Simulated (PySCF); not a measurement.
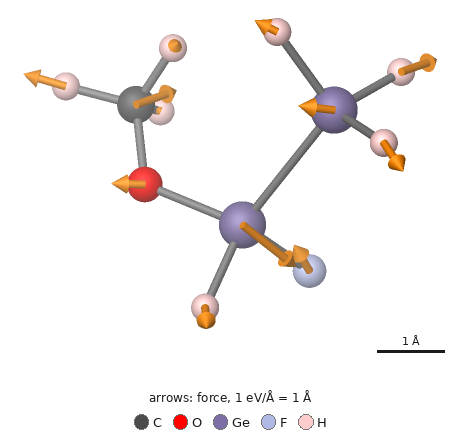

Starting geometry of CH$_{7}$FGe$_{2}$O with the computed forces as orange arrows. Style: ball-and-stick. Shown from a free direction.

The start comes from GFN2-xTB. Its atoms were then displaced at random by about 0.01 Å.

Level of theory: PBE0-D3(BJ)/def2-SVP geometry optimisation, gas phase (PySCF). 

### What follows when this structure is relaxed?

It isn't relaxed: the largest force vector, on a Ge atom, is 1.21 eV/Å. The final displacements have little in common with the starting forces (cosine between the two patterns 0.03). After 12 geometry steps the energy has fallen by 15.8 kJ/mol. The largest moves after the best rigid fit, 0.53 Å, are those of H atoms. By element the largest moves are H 0.53 Å, F 0.17 Å, O 0.16 Å, C 0.11 Å, Ge 0.11 Å. Near-neighbour distances that change, for instance: Ge–H 1.490 → 1.537 Å, Ge–O 1.740 → 1.768 Å, F–Ge 1.776 → 1.751 Å, C–O 1.381 → 1.403 Å. Bond angles that change, for instance: Ge–Ge–H 127.3° → 120.0°, O–Ge–H 99.1° → 105.0°, C–O–Ge 126.0° → 121.0°. Among other motions, groups turn about C–O by about 25°.

Time and hardware: the PBE0-D3(BJ)/def2-SVP geometry optimisation behind this (12 atoms in its input) took 2.5 min (wall time) on one thread of Arm Neoverse V1, with a peak memory of 0.55 GiB. The host was shared, so the time is rough.
